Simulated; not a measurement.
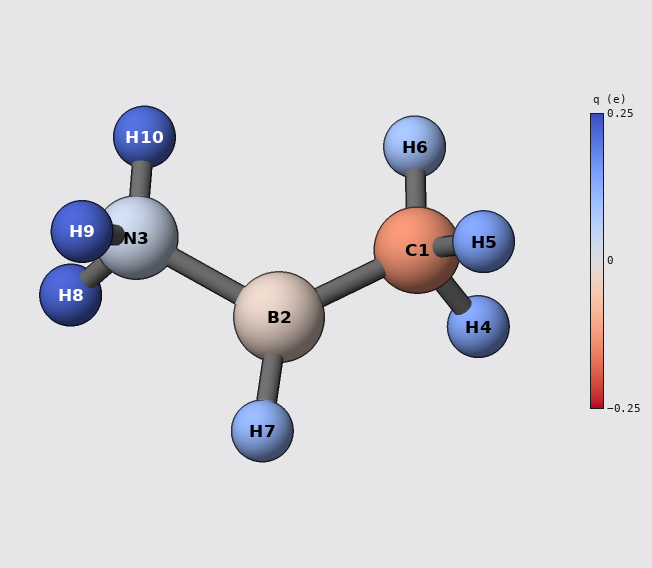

Atoms are coloured by their Mulliken charges. Charge +1, singlet. The computed structure is the end point of a PBE-D4/def2-SVP optimisation. No frequency run is at hand to confirm it as a minimum. Method: RKS PBE-D4/def2-SVP.

Which atom carries the highest charge (most positive or least negative)?

H8, H9 (0.22 e).

And the lowest?

C1 (−0.13 e).

List the Mulliken charges.

| atom | value (e) |
| --- | --- |
| C1 | −0.13 |
| B2 | −0.03 |
| N3 | 0.03 |
| H4 | 0.14 |
| H5 | 0.14 |
| H6 | 0.09 |
| H7 | 0.11 |
| H8 | 0.22 |
| H9 | 0.22 |
| H10 | 0.21 |

Mulliken values depend strongly on the basis set and can even reverse the polarity of a bond.

The run behind this (10 atoms in its input) needed 24 s (wall time) on 2 threads of Arm Neoverse V1. The host was shared, so the time is rough. The program was a development build.
